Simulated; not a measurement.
# BAs (model cell, started as NiAs type): a soft mode frozen in

Which phase does BAs (model cell, started as NiAs type) fall into along its unstable mode, and how much energy does it gain?

Main program and level: unnamed code; DFT PBE, scalar-relativistic, plane waves, PAW; PAW set soft_1.

The structure was built from a prototype and need not be the compound's stable phase.

### Step 1. The structure

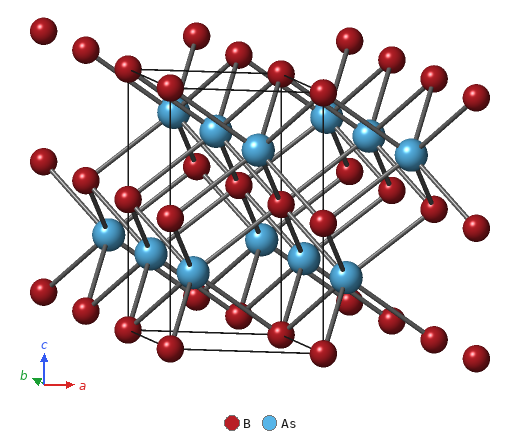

The cell as given, slightly off an axis (boron red, arsenic blue). 2×3×1 cells are drawn. Bonds to atoms that aren't drawn are left out. Some periodic images of atoms are drawn too.

### Step 2. Phonons on a q mesh

The cell comes from relaxations at this level that are not shown. Stability and thermal properties need the whole zone. Linear response on a 3×3×2 q mesh gives force constants as far as a supercell of that size would.

File input.yaml:

```yaml
crystal:
  lattice:
    - [3.2668255796, 0.0, 0.0]
    - [-1.6334127898, 2.8291539417, 0.0]
    - [0.0, 0.0, 5.4348732879]
  atoms:
    - { symbol: B, position: [0.0, 0.0, 0.0] }
    - { symbol: B, position: [0.0, 0.0, 0.5] }
    - { symbol: As, position: [0.3333333333, 0.6666666667, 0.25] }
    - { symbol: As, position: [0.6666666667, 0.3333333333, 0.75] }
kpoints:
  mp_grid: { grid: [15, 15, 8] }
hamiltonian:
  xc: pbe
  pseudopotentials: { kind: paw, paw: { folder: soft_1 } }
scf:
  occupations: { method: methfessel_paxton, width: 0.2 }
output:
  eigenvalues: true
phonons:
  method: dfpt
  qmesh: [3, 3, 2]
  temperatures: { t_max: 1000, t_step: 50 }
  qpath:
    path:
      - [[0.0, 0.0, 0.0], [0.5, 0.0, 0.0], [0.33333333, 0.33333333, 0.0], [0.0, 0.0, 0.0], [0.0, 0.0, 0.5], [0.5, 0.0, 0.5], [0.33333333, 0.33333333, 0.5], [0.0, 0.0, 0.5]]
      - [[0.5, 0.0, 0.5], [0.5, 0.0, 0.0]]
      - [[0.33333333, 0.33333333, 0.5], [0.33333333, 0.33333333, 0.0]]
    npoints: 10
```

Launch:

```
$ dft run input.yaml --threads 4 --pin off --max-ram 10240MiB --backend cpu --events-out ev --progress --plain --runs-dir out
```

Numbers of over 12 decimals in the logs are rounded to 6 here.

Output:

```text
Warning: phonons: the dynamical matrix that this run interpolates holds no multipole term above the dipole-dipole one, and a site of this crystal is no centre of inversion, so its interpolated transverse optical and acoustic branches and sound speeds can stay off near Gamma, and the density of states and the thermodynamics with them. What a run solves at a wave vector of phonons.qpoints, Gamma apart, where the deck admits one, is free of this, and under fd what a larger phonons.supercell samples
Engine: dft, aarch64-unknown-linux-gnu
Pseudopotentials: kind: paw
Pseudopotential: B, paw, valence charge 3, recommended cutoff 420 eV (normal), soft_1/B.paw
Pseudopotential: As, paw, valence charge 15, recommended cutoff 420 eV (normal), soft_1/As.paw
Functional definition: PBE
  parameter kappa = 0.804
  parameter beta = 0.066725
  exchange = pbe_x(kappa = kappa, mu = beta*pi^2/3)
  correlation = pbe_c(beta = beta)
Crystal: 4 atoms, lattice volume = 50.231 Å³
Basis set: ecut = 420 eV, 1003 PW (Γ), exchange–correlation on 48×48×80 points (8 copies of the dense FFT grid, shifted against one another)
Bands: 22, of which v1, the nominal top of the filled ones, is band 18 counted from 1 (17 counted from 0)
Symmetry: 24 space group operations
k-points: 135 of 1800
Non-local potential: B, projectors of the file, l = 0: 2, l = 1: 2, l = 2: 1
Non-local potential: As, projectors of the file, l = 0: 2, l = 1: 2, l = 2: 3, l = 3: 1
PAW form: soft (Blöchl's): semilocal exchange-correlation on the pseudo side does not see the compensation charge
PAW one-centre angular grid: B, 110 points (default); XC on 64 Gauss nodes
PAW one-centre angular grid: As, 590 points (default); XC on 64 Gauss nodes
Initial density: superposition of atomic densities (chi_scale 0.1, normalization cell, long waves kept (reshape's long-wave potential 0.00 eV rms))
Initial wavefunctions: pseudopotential atomic-orbital guess
Functional: x = pbe(κ = 0.804, μ = 0.219515), c = pbe(β = 0.066725)
SCF iter   1: F=—  HF=-10020.693946 eV  |F-HF|=—  |Δ(HF+E_count)|=         —  Δρ=4.73e-2  dr2=1.68e0  ethr=3.10e-3  ⟨swp⟩=5.0  Hψ=11777  notcnv=0
preconditioner: auto → Kerker (q_TF=auto, 2.581 Å⁻¹)  [metal: Δε(μ)=0.041 eV  Ē_g=9.002 eV  σ=0.200 eV  W_gap=0.17  n_scr=22 (ndim 8)  ℏωp=21.0 eV  f_vac=0.000  D(μ)=1.11/eV (n_scr^D=2)]
SCF iter   2: F=—  HF=-10020.325081 eV  |F-HF|=—  |Δ(HF+E_count)|=   3.69e-1  S|Δr|=    0.00e0  Δρ=2.36e-2  dr2=3.88e-1  ethr=3.10e-3  ⟨swp⟩=2.0  Hψ=4557  notcnv=0  defer=9
SCF iter   3: F=—  HF=-10020.230714 eV  |F-HF|=—  |Δ(HF+E_count)|=   9.44e-2  S|Δr|=    0.00e0  Δρ=6.15e-3  dr2=1.96e-2  ethr=1.08e-3  ⟨swp⟩=2.1  Hψ=4491  notcnv=0  defer=9
SCF iter   4: F=—  HF=-10020.227633 eV  |F-HF|=—  |Δ(HF+E_count)|=   3.08e-3  S|Δr|=    0.00e0  Δρ=2.89e-3  dr2=4.75e-3  ethr=5.45e-5  ⟨swp⟩=2.0  Hψ=5507  notcnv=0  defer=9
SCF iter   5: F=—  HF=-10020.227542 eV  |F-HF|=—  |Δ(HF+E_count)|=   9.16e-5  S|Δr|=    0.00e0  Δρ=7.76e-4  dr2=3.66e-4  ethr=1.32e-5  ⟨swp⟩=2.0  Hψ=5381  notcnv=0  defer=9
SCF iter   6: F=—  HF=-10020.227652 eV  |F-HF|=—  |Δ(HF+E_count)|=   1.10e-4  S|Δr|=    0.00e0  Δρ=1.27e-4  dr2=6.24e-6  ethr=1.02e-6  ⟨swp⟩=2.0  Hψ=4063  notcnv=0  defer=9
SCF iter   7: F=—  HF=-10020.227650 eV  |F-HF|=—  |Δ(HF+E_count)|=   1.33e-6  S|Δr|=    0.00e0  Δρ=2.45e-5  dr2=1.45e-7  ethr=1.73e-8  ⟨swp⟩=2.0  Hψ=5386  notcnv=0  defer=9
SCF iter   8: F=—  HF=-10020.227651 eV  |F-HF|=—  |Δ(HF+E_count)|=   3.28e-7  S|Δr|=    0.00e0  Δρ=2.45e-6  dr2=1.80e-9  ethr=4.02e-10  ⟨swp⟩=2.0  Hψ=4012  notcnv=0  defer=9
SCF iter   9: F=—  HF=-10020.227651 eV  |F-HF|=—  |Δ(HF+E_count)|=  9.31e-10  S|Δr|=    0.00e0  Δρ=4.29e-7  dr2=8.13e-11  ethr=4.99e-12  ⟨swp⟩=2.0  Hψ=5400  notcnv=0  defer=9
SCF iter  10: F=-10020.227651 eV  HF=-10020.227651 eV  |F-HF|=0.00e0  |Δ(HF+E_count)|=  9.09e-12  S|Δr|=    0.00e0  Δρ=8.59e-8  dr2=4.04e-12  ethr=1.00e-12  ⟨swp⟩=5.5  Hψ=13525  notcnv=0
SCF 1 converged in 10 iterations: F = -10020.227651 eV  dr2 = 4.04e-12
  greatest PAW one-centre occupation: 0.999 electrons in one spin orbital (limit 2), on the As atom at site 3 (counted from 0), in its partial waves of l = 2
Initial density: read from a saved state, or passed on in memory by an earlier SCF of this step, an earlier step, the calling program or the single point that the run made first
iter 1 solved again at ethr=1.77e-8 eV; its pass at ethr=3.10e-3 eV (dr2=6.36e-6 eV) is discarded
SCF iter   1: F=—  HF=-10020.227651 eV  |F-HF|=—  |Δ(HF+E_count)|=         —  Δρ=2.41e-7  dr2=1.54e-11  ethr=1.77e-8  ⟨swp⟩=2.9  Hψ=19998  notcnv=0
eigensolver tolerance schedule: the retry pair's looser diagonalisation over-reported the residual by 413185.42 of it (diagonalisation noise at an unbounded share of the residual, at the tolerance the schedule requests for it); recorded, not acted on — ethr = c·dr2/N_el stays at c = 1.0e-1
preconditioner: auto → Kerker (q_TF=auto, 2.581 Å⁻¹)  [metal: Δε(μ)=0.016 eV  Ē_g=9.113 eV  σ=0.200 eV  W_gap=0.07  n_scr=22 (ndim 8)  ℏωp=21.0 eV  f_vac=0.000  D(μ)=1.21/eV (n_scr^D=2)]
SCF iter   2: F=—  HF=-10020.227651 eV  |F-HF|=—  |Δ(HF+E_count)|=   6.40e-8  S|Δr|=    0.00e0  Δρ=9.08e-8  dr2=3.98e-12  ethr=1.00e-12  ⟨swp⟩=2.6  Hψ=13048  notcnv=0
SCF iter   3: F=—  HF=-10020.227651 eV  |F-HF|=—  |Δ(HF+E_count)|=  1.27e-11  S|Δr|=    0.00e0  Δρ=7.20e-8  dr2=2.05e-12  ethr=1.00e-12  ⟨swp⟩=3.0  Hψ=7197  notcnv=0
SCF iter   4: F=-10020.227651 eV  HF=-10020.227651 eV  |F-HF|=1.82e-12  |Δ(HF+E_count)|=  1.82e-12  S|Δr|=    0.00e0  Δρ=3.86e-8  dr2=6.05e-13  ethr=1.00e-12  ⟨swp⟩=2.4  Hψ=6193  notcnv=0
SCF 2 converged in 4 iterations: F = -10020.227651 eV  dr2 = 6.05e-13
phonons: the bands overlap, so this run is a metal and interpolates without the dipole-dipole term. If the crystal is really an insulator or semiconductor, its LO-TO splitting is missing
NSCF: frozen V_eff on 135 k-points
NSCF: frozen V_eff on 488 k-points
DFPT response loops at q = (0, 0, 0) (fractional): preconditioner auto → Kerker (q_TF=auto, 2.581 Å⁻¹) (partly filled bands, converged f_vac=0.000); β = 1.00, the filter's whole step (`scf.mixing.beta` (0.50) is not read by the response loops under this deck's `scf.mixing.preconditioner`; to damp them name `kerker` or `kerker_dos`, under which they read `scf.mixing.beta`, and type it under 1.00, their step now; both keys bind the ground state too); Broyden in place of MSR1
NSCF: frozen V_eff on 976 k-points
DFPT response loops at q = (0, 0, -0.5) (fractional): mixed as the last ones told, above
NSCF: frozen V_eff on 1920 k-points
DFPT response loops at q = (0, 0.333333, 0) (fractional): mixed as the last ones told, above
NSCF: frozen V_eff on 1920 k-points
DFPT response loops at q = (0, 0.333333, -0.5) (fractional): mixed as the last ones told, above
NSCF: frozen V_eff on 1830 k-points
DFPT response loops at q = (0.333333, 0.333333, 0) (fractional): mixed as the last ones told, above
NSCF: frozen V_eff on 1830 k-points
DFPT response loops at q = (0.333333, 0.333333, -0.5) (fractional): mixed as the last ones told, above
SCF converged after 10 iterations
Stability not checked: this state was not tested for a lower state beside it, because cold or Methfessel-Paxton smearing, or corrected tetrahedra, fill the levels in a way that the test cannot read (fill_not_monotonic; see scf.lower_state_search)
Free energy (F): -10020.227651 eV
Harris-Foulkes:  -10020.227651 eV  (|F-HF|=0.00e0)
Internal energy: -10020.228703 eV  (E = F + TS)
E sigma→0 (E₀):  -10020.227914 eV
Entropy (-TS):   0.001053 eV (0.263 meV/atom)
Fermi energy:    12.148763 eV
--- Per-component energies (eV) ---
  E_band       = -385.959151
  E_kinetic    = 282.825600
  E_local      = -3597.161279  (includes V_loc(G=0)·N_el)
  E_nonlocal   = -765.291863
  E_hartree    = 2073.925226
  E_xc         = -204.241800
  E_vxc        = -222.137678  (∫ρ·V_xc dr)
  E_paw        = -4184.301778  (= ΣΔE_a)
  E_vpaw       = -232.044374  (= ΣTr[D̂ρ^β])
  E_aug_tail   = -0.000011  (compensation charges beyond the density's cutoff)
  E_ewald      = -3625.982799
  E_smearing   = 0.001053  (= −TS)
  E_closure    = -0.000000  (closes the sum)
  Σ components = -10020.227651   (vs F -10020.227651, Δ=0.00e0)
--- Band table (eV; the first three rows and the last of 135) ---
  k-point 0: bands = [... 14 lower, 11.4134, 12.2817, 13.4706, 13.4706, 14.2955, 14.6915, 14.6915, 15.5430]
  k-point 1: bands = [... 14 lower, 11.4670, 11.5593, 13.3291, 13.3291, 14.5745, 14.8127, 14.8127, 15.5321]
  k-point 2: bands = [... 14 lower, 11.6255, 11.6255, 12.9985, 12.9985, 14.9149, 15.1115, 15.1115, 15.4948]
  k-point 134: bands = [... 14 lower, 5.4099, 5.4099, 12.0183, 12.0183, 12.6182, 12.6182, 14.2582, 14.2582]
--- Phonons (Γ-DFPT): 4 representative perturbations + reference (Σ response iterations 12) ---
  ASR residual: 2.311e-5 → 0.000e0 eV/Å²; symmetrization residual: 2.860e-7 eV/Å²
  ASR residual per site (eV/Å²): 1.63e-5 1.63e-5 2.31e-5 2.31e-5
  Γ frequencies (cm⁻¹): -277.34 -211.69 -211.69 0.00 0.00 0.00 115.57 115.57 209.68 211.55 211.55 264.92
--- Phonons (arbitrary-q DFPT): 6 irreducible q on the 3×3×2 mesh ---
  q = [0.0000, 0.0000, 0.0000] (star 1, of the zone-centre solve; hermiticity 7.74e-8, symmetrization 2.72e-12): -277.34 -211.69 -211.69 -0.00 -0.00 0.00 115.57 115.57 209.68 211.55 211.55 264.92
  q = [0.0000, 0.0000, -0.5000] (star 1, 4 solved perturbations in 1135 linear systems a pass and spin channel, the states on 488 of 1800 k-point pairs; hermiticity 5.62e-8, symmetrization 8.27e-12): -204.29 -204.29 -65.14 -65.14 -65.14 -65.14 169.03 169.03 169.03 169.03 182.35 182.35
  q = [0.0000, 0.3333, 0.0000] (star 6, 6 solved perturbations in 4680 linear systems a pass and spin channel, the states on 960 of 1800 k-point pairs; hermiticity 4.99e-8, symmetrization 9.50e-12): -281.96 71.15 91.28 126.14 128.60 143.93 164.79 182.49 271.48 285.91 294.84 389.63
  q = [0.0000, 0.3333, -0.5000] (star 6, 6 solved perturbations in 4680 linear systems a pass and spin channel, the states on 960 of 1800 k-point pairs; hermiticity 5.80e-8, symmetrization 7.01e-12): -142.24 -142.24 65.94 65.94 121.72 121.72 209.35 209.35 223.64 223.64 304.93 304.93
  q = [0.3333, 0.3333, 0.0000] (star 2, 4 solved perturbations in 2068 linear systems a pass and spin channel, the states on 915 of 1800 k-point pairs; hermiticity 1.58e-7, symmetrization 9.11e-8): -310.13 96.98 96.98 118.44 174.99 174.99 186.98 298.95 298.95 299.79 309.75 309.75
  q = [0.3333, 0.3333, -0.5000] (star 2, 4 solved perturbations in 2068 linear systems a pass and spin channel, the states on 915 of 1800 k-point pairs; hermiticity 3.83e-7, symmetrization 2.36e-7): -130.56 -130.56 63.44 63.44 198.39 198.39 207.90 207.90 293.77 293.77 363.62 363.62
  sum rule: each row above includes the acoustic sum rule's correction from the zone centre's row sums; it moved no ω² by more than (0.64 cm⁻¹)²
  mesh force constants: q→R imaginary residual 0.00e0; ASR residual 2.311e-5 → 0.000e0 eV/Å²; symmetrization residual 2.818e-15 eV/Å²
  interpolated dispersion: 93 rows × 12 modes
  density of states and harmonic sums: on the 24×24×12 q-mesh, interpolated from the force constants of a 3×3×2 supercell (no non-analytic term)
  largest difference from the sums on the solved wave vectors: F 1.08e-1 eV, S 1.49e-4 and C_V 4.13e-5 eV/K
  zero-point energy: 0.123426 eV/cell   skipped modes (ω ≤ 0): 708, of them read as no rigid motion or as one in doubt: 705 (1.522e0 modes/cell left out, lowest -310.13 cm⁻¹)   left out of the sums: 1.27e-1 of the cell's modes: C_V's classical limit lies that fraction below 3 k_B per atom; for a crystal, a wire or a layer, F and S can be off by more, and a phonons.interpolated_qmesh denser along its periods is the remedy for the sampling
```

Wall time 7.5 min (4 threads of Arm Neoverse V1, shared host); peak memory 2.9 GiB; 29 min of CPU time.

In the SCF lines HF is the Harris–Foulkes energy and dr2 the Hartree energy of the density residual, in eV; the loop may stop once dr2 is under the threshold and the program's other checks hold. Hψ counts applications of the Hamiltonian.

Numbers from this step:

| Property | Result |
| --- | --- |
| volume per atom | 12.56 Å³ |
| gap on the k-mesh | 0 eV |
| sum-rule residual before enforcement | 2.31e-5 eV/Å² |
| lowest frequency on the path | -310.1 cm⁻¹ |
| point group | 6/mmm |
| highest frequency on the path or at a solved wavevector | 417.9 cm⁻¹ |
| highest optical mode at the zone centre (no LO-TO term) | 264.9 cm⁻¹ |
| lowest optical zone-centre mode | -277.3 cm⁻¹ |
| lowest mode on the q mesh (acoustic modes at Γ apart) | -310.1 cm⁻¹ |

Frequencies (cm⁻¹) solved at each irreducible wavevector; negative means imaginary. Frequencies by wavevector, by row:

```csv
q in reciprocal lattice units,star,mode 1,mode 2,mode 3,mode 4,mode 10,mode 11,mode 12
0 0 0,1,-277.3,-211.7,-211.7,0,211.6,211.6,264.9
0 0 -0.5,1,-204.3,-204.3,-65.1,-65.1,169,182.3,182.3
0 0.3333 0,6,-282,71.2,91.3,126.1,285.9,294.8,389.6
0 0.3333 -0.5,6,-142.2,-142.2,65.9,65.9,223.6,304.9,304.9
0.3333 0.3333 0,2,-310.1,97,97,118.4,299.8,309.8,309.8
0.3333 0.3333 -0.5,2,-130.6,-130.6,63.4,63.4,293.8,363.6,363.6
```

Interpolated from a 3×3×2 q mesh. The phonon branches at the labelled points (cm⁻¹):

```csv
point,branch 1,branch 2,branch 3,branch 4,branch 9,branch 10,branch 11,branch 12
Γ,-277,-212,-212,0,210,212,212,265
M,-287,60,106,126,263,291,352,418
K,-310,97,97,118,299,300,310,310
Γ,-277,-212,-212,0,210,212,212,265
A,-204,-204,-65,-65,169,169,182,182
L,-130,-130,62,62,252,252,347,347
H,-131,-131,63,63,294,294,364,364
A,-204,-204,-65,-65,169,169,182,182
jump to L,-130,-130,62,62,252,252,347,347
M,-287,60,106,126,263,291,352,418
jump to H,-131,-131,63,63,294,294,364,364
K,-310,97,97,118,299,300,310,310
```

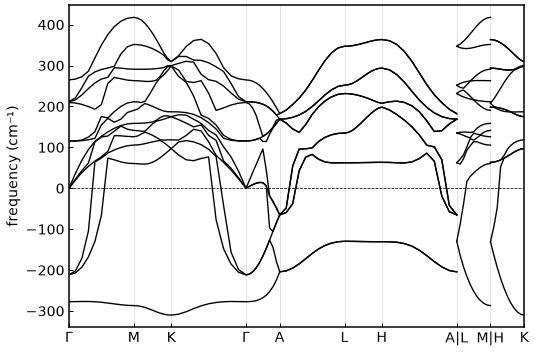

Phonon branches along the path.

Symmetry leaves 6 wavevectors to solve. The lowest mode among them, the acoustic zeros apart, lies at q = (0.333, 0.333, 0) and is imaginary, 310.1i cm⁻¹, so the energy falls along it.

### Step 3. The mode frozen in, largest atomic shift 0 Å

The mode followed lies at q = (0.333, 0.333, 0) with frequency 310.1i cm⁻¹, the softest among the wavevectors solved. At small amplitude the distorted cell has space group no. 185 by a symmetry search on the positions. The undistorted cell that holds it gives the zero of energy on the same k mesh.

System of this step: BAs (model cell, started as NiAs type). Symmetry: P6_3/mmc, No. 194, hexagonal system. Conventional cell: a = 3.267 Å, b = 3.267 Å, c = 5.435 Å, α = 90.00°, β = 90.00°, γ = 120.00°. Nearest to B lie 6 As at 2.32 Å. As has 6 B at 2.32 Å nearest. Farther neighbours are not listed.

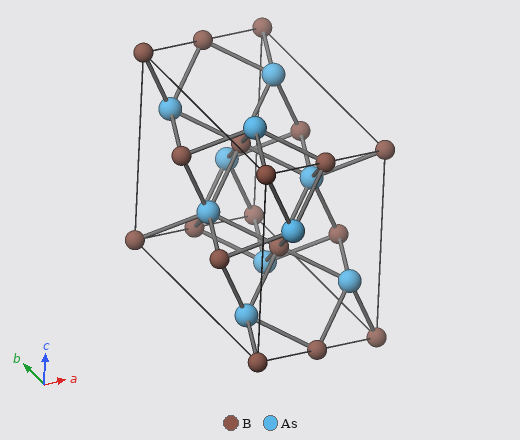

The cell of this step (boron brown, arsenic blue). Some periodic images of atoms are drawn too.

File input.yaml:

```yaml
crystal:
  lattice:
    - [0.0, 0.0, -5.4348732879]
    - [0.0, -5.6583078833, 0.0]
    - [-4.9002383694, -2.8291539417, 0.0]
  atoms:
    - { symbol: B, position: [0.0, 0.6666666667, 0.6666666667] }
    - { symbol: B, position: [0.0, 0.3333333333, 0.3333333333] }
    - { symbol: B, position: [0.0, 1.0, 1.0] }
    - { symbol: B, position: [0.5, 0.6666666667, 0.6666666667] }
    - { symbol: B, position: [0.5, 0.3333333333, 0.3333333333] }
    - { symbol: B, position: [0.5, 1.0, 1.0] }
    - { symbol: As, position: [0.75, 0.3333333333, 0.6666666667] }
    - { symbol: As, position: [0.75, 1.0, 0.3333333333] }
    - { symbol: As, position: [0.75, 0.6666666667, 0.0] }
    - { symbol: As, position: [0.25, 0.6666666667, 0.3333333333] }
    - { symbol: As, position: [0.25, 0.3333333333, 1.0] }
    - { symbol: As, position: [0.25, 0.0, 0.6666666667] }
kpoints:
  mp_grid: { grid: [8, 9, 9] }
hamiltonian:
  xc: pbe
  pseudopotentials: { kind: paw, paw: { folder: soft_1 } }
scf:
  occupations: { method: methfessel_paxton, width: 0.2 }
output:
  forces: true
  stress: true
  eigenvalues: true
```

Output:

```text
[...]
Crystal: 12 atoms, lattice volume = 150.693 Å³
Basis set: ecut = 420 eV, 2947 PW (Γ), exchange–correlation on 80×80×80 points (8 copies of the dense FFT grid, shifted against one another)
Bands: 66, of which v1, the nominal top of the filled ones, is band 54 counted from 1 (53 counted from 0)
Symmetry: 72 space group operations
[...]
k-points: 60 of 648
[...]
k-point 0: bands = [... 50 lower, 7.8612, 11.4092, 11.4092, 12.2793, 13.4734, 13.4734, 14.2908, 14.6826, ... 8 higher]
  k-point 1: bands = [... 50 lower, 9.0003, 10.7195, 11.0742, 12.3118, 12.9895, 13.5484, 14.3722, 14.5982, ... 8 higher]
  k-point 2: bands = [... 50 lower, 10.0284, 10.1083, 10.2800, 12.3700, 12.3890, 13.3334, 13.6142, 14.3628, ... 8 higher]
  k-point 59: bands = [... 50 lower, 10.1179, 10.1179, 10.1179, 10.1179, 12.7754, 12.7754, 12.7754, 12.7754, ... 8 higher]
[key lines of the parts left out:]
SCF converged after 8 iterations
Free energy (F): -30060.668654 eV
Fermi energy:    12.110087 eV
P = ⅓ Tr σ = -0.0833 GPa (-0.833 kbar)
```

It took 10 s on 4 threads; peak memory 0.78 GiB.

Numbers from this step:

```yaml
pressure: -0.08330 GPa
energy_from_the_undistorted_cell: 0 meV/atom
```

The run ends at a pressure of -0.08 GPa.

### Step 4. The mode frozen in, largest atomic shift 0.6 Å

The atoms are moved along the unstable eigenvector, the largest shift by 0.6 Å, with the cell fixed.

File input.yaml:

```yaml
crystal:
  lattice:
    - [0.0, 0.0, -5.4348732879]
    - [0.0, -5.6583078833, 0.0]
    - [-4.9002383694, -2.8291539417, 0.0]
  atoms:
    - { symbol: B, position: [0.0551970767, 0.6666664664, 0.6666668669] }
    - { symbol: B, position: [-0.110398158, 0.3333337338, 0.3333329329] }
    - { symbol: B, position: [0.0551970767, 0.9999997998, 1.0000002002] }
    - { symbol: B, position: [0.5551970767, 0.6666668669, 0.6666664664] }
    - { symbol: B, position: [0.389601842, 0.3333329329, 0.3333337338] }
    - { symbol: B, position: [0.5551970767, 1.0000002002, 0.9999997998] }
    - { symbol: As, position: [0.7499999454, 0.3333333333, 0.6666666667] }
    - { symbol: As, position: [0.7499999454, 1.0, 0.3333333333] }
    - { symbol: As, position: [0.7500001092, 0.6666666667, 0.0] }
    - { symbol: As, position: [0.2499999454, 0.6666666667, 0.3333333333] }
    - { symbol: As, position: [0.2499999454, 0.3333333333, 1.0] }
    - { symbol: As, position: [0.2500001092, 0.0, 0.6666666667] }
kpoints:
  mp_grid: { grid: [8, 9, 9] }
hamiltonian:
  xc: pbe
  pseudopotentials: { kind: paw, paw: { folder: soft_1 } }
scf:
  occupations: { method: methfessel_paxton, width: 0.2 }
output:
  forces: true
  stress: true
  eigenvalues: true
```

Output:

```text
[...]
k-point 0: bands = [... 50 lower, 8.6567, 10.9701, 10.9701, 13.1057, 13.1383, 13.1383, 14.3999, 15.7000, ... 8 higher]
  k-point 1: bands = [... 50 lower, 9.5661, 10.3879, 10.7158, 12.6707, 13.1206, 13.1866, 14.6551, 15.5293, ... 8 higher]
  k-point 2: bands = [... 50 lower, 9.8380, 10.0516, 10.8822, 12.0777, 12.9549, 13.1395, 14.7137, 14.9633, ... 8 higher]
  k-point 59: bands = [... 50 lower, 9.9935, 9.9935, 9.9935, 9.9935, 12.9370, 12.9370, 13.0516, 13.0516, ... 8 higher]
[key lines of the parts left out:]
SCF converged after 8 iterations
Free energy (F): -30061.895690 eV
Fermi energy:    12.277001 eV
P = ⅓ Tr σ = 4.2235 GPa (42.235 kbar)
```

Run time: 17 s. Hardware: 4 threads; peak memory 0.73 GiB; 68 s of CPU time.

This step gave:

```
pressure                         : 4.224 GPa
energy from the undistorted cell : -102.1 meV/atom
```

The energy, extrapolated to zero smearing, is -102.06 meV/atom against the undistorted cell.

The run ends at a pressure of 4.22 GPa, with forces up to 1.0 eV/Å.

[end of part 1 of 3]

[Logs are printed without paths, hosts, clocks, repeated set-up lines and the standing remarks that a program may print on its own settings, such as how far it seeks lower states.]

[Hosts, paths, dates, database ids (printed as entryN), source tags and the programs' standing remarks are cut or masked in the printed files.]
